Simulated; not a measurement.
A series of calculations on CH$_{5}$B

Part 1: Relaxation

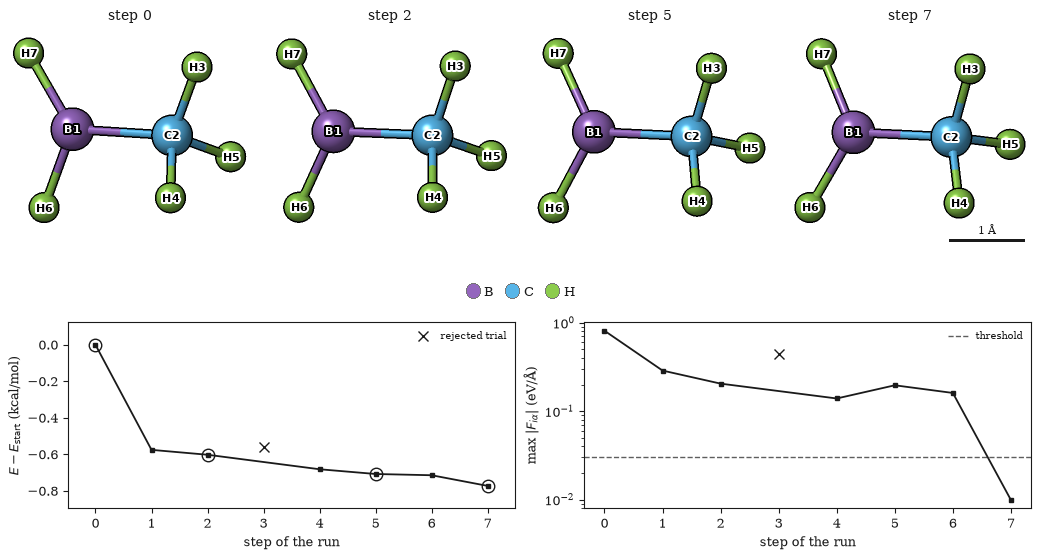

Frames of a relaxation of CH5B, marked on the history of the run. Style: ball-and-stick. Shown at a tilt.

The run was meant to prepare an end point of a later path (reaction) calculation, from a guessed geometry; whether the relaxed structure still is that end point isn't judged here.

Computed with an electronic-structure code, RKS B3LYP/def2-SVP.

The input:
```yaml
crystal:
  periodic: [false, false, false]
  atoms:
    - { symbol: B, position_ang: [0.399535, -0.006848, 0.030758] }
    - { symbol: C, position_ang: [0.787936, -0.043072, 1.556171] }
    - { symbol: H, position_ang: [-0.017113, -0.262344, 2.272899] }
    - { symbol: H, position_ang: [1.642561, -0.718939, 1.736234] }
    - { symbol: H, position_ang: [1.183023, 0.968309, 1.790606] }
    - { symbol: H, position_ang: [1.332897, 0.097287, -0.70239] }
    - { symbol: H, position_ang: [-0.730339, -0.034392, -0.388977] }
basis:
  gaussian: { orbitals: def2-SVP }
hamiltonian:
  xc: b3lyp
relax:
  f_tol: 0.03
  max_steps: 50
```

Run as
```bash
dft run input.yaml --threads 1 --pin off --max-ram 2048MiB --backend cpu --events-out ev --progress --plain --runs-dir out
```

Describe the path.

Over 6 accepted moves (7 points after the start) the energy falls by 0.77 kcal/mol. The largest force component goes from 0.81 to 0.0099 eV/Å. The line search rejected the trial step at point 3 of the run, counted from 0. The largest move after the best rigid fit is that of H7, 0.23 Å. Largest moves by element: H 0.23 Å, B 0.05 Å, C 0.03 Å. Among the contacts that change: B1–H6 1.191 → 1.210 Å, B1–C2 1.575 → 1.557 Å. Bond angles that change, for instance: C2–B1–H6 113.9° → 120.9°, B1–C2–H4 111.3° → 115.2°, H6–B1–H7 121.5° → 117.9°. From step 0 to 2: H6 moves most (0.08 Å), energy −0.60 kcal/mol. From step 2 to 5: H7 moves most (0.14 Å), energy −0.11 kcal/mol. From step 5 to 7: H7 moves most (0.07 Å), energy −0.07 kcal/mol.

Part 2: Relaxation

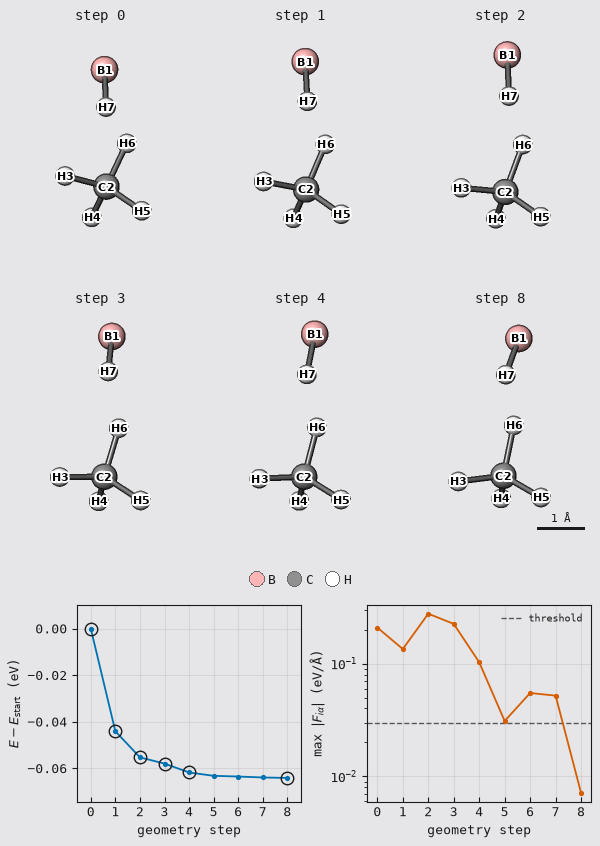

Frames of a relaxation of CH5B, marked on the history of the run. Style: ball-and-stick. Shown from a free direction.

The run was meant to prepare an end point of a later path (reaction) calculation, from a guessed geometry; whether the relaxed structure still is that end point isn't judged here.

Theory: RKS B3LYP/def2-SVP. Set-up: no spin polarisation; force threshold 0.03 eV/Å; at most 50 steps.

Q: Describe the path.

A: The largest move after the best rigid fit is that of H3, 0.52 Å. By element the largest moves are H 0.52 Å, B 0.44 Å, C 0.15 Å. After 8 geometry steps the energy has fallen by 0.064 eV. The largest force component goes from 0.21 to 0.0071 eV/Å. From step 0 to 1: B1 moves most (0.19 Å), energy −0.044 eV. From step 1 to 2: B1 moves most (0.16 Å), energy −0.011 eV. From step 2 to 3: H7 moves most (0.20 Å), energy −0.003 eV. From step 3 to 4: H7 moves most (0.11 Å), energy −0.004 eV. From step 4 to 8: B1 moves most (0.14 Å), energy −0.002 eV.

Limits of the set-up: the start holds two separate molecules, 2.4 Å apart at their closest, whose relative position is a soft coordinate and is computed without a dispersion correction.

Part 3: Path

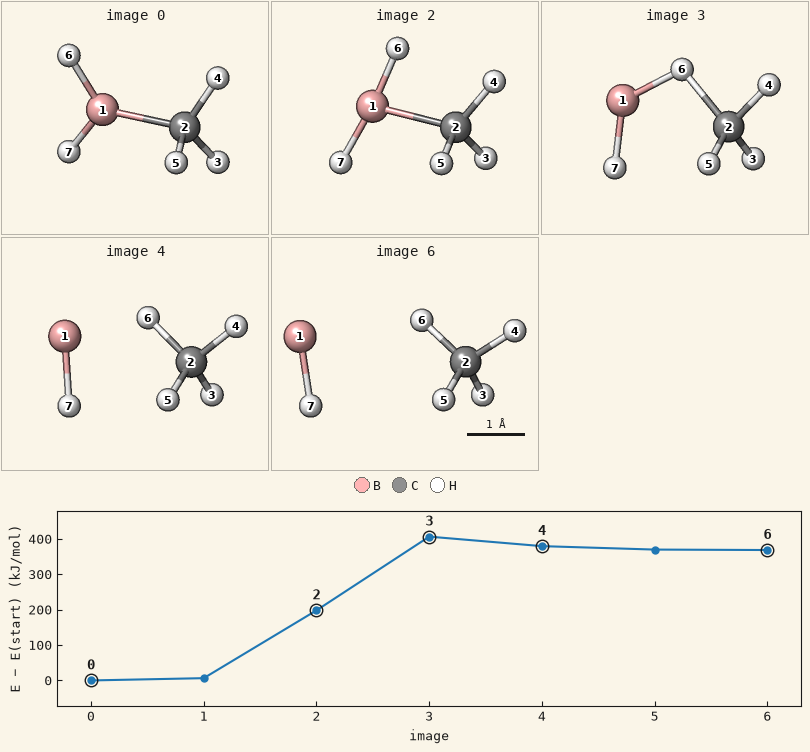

NEB run on CH$_{5}$B. Images are numbered from 0 (start) to 6 (end). Style: ball-and-stick. Shown at a tilt.

Method: RKS B3LYP/def2-SVP. Set-up: 5 movable images; climbing image; force threshold 0.05 eV/Å; iteration limit 60; starting path through a guess of the saddle point.

> Read off the barrier and say what moves.

Forward barrier 406.6 kJ/mol, backward barrier 37.9 kJ/mol, with image 3 at the top; the reaction energy is +368.7 kJ/mol. Breaking: B1–C2 (1.56 → 2.12 at the top → 3.27 Å), B1–H6 (1.21 → 1.30 at the top → 2.44 Å). Forming: C2–H6 (2.41 → 1.35 at the top → 1.10 Å). The band is converged. At the top, the vibrational analysis gives one imaginary mode (973i cm⁻¹), as a transition state must have.

The run took 68 s on 1 thread of Arm Neoverse V1 (shared host), peak memory 0.095 GiB.
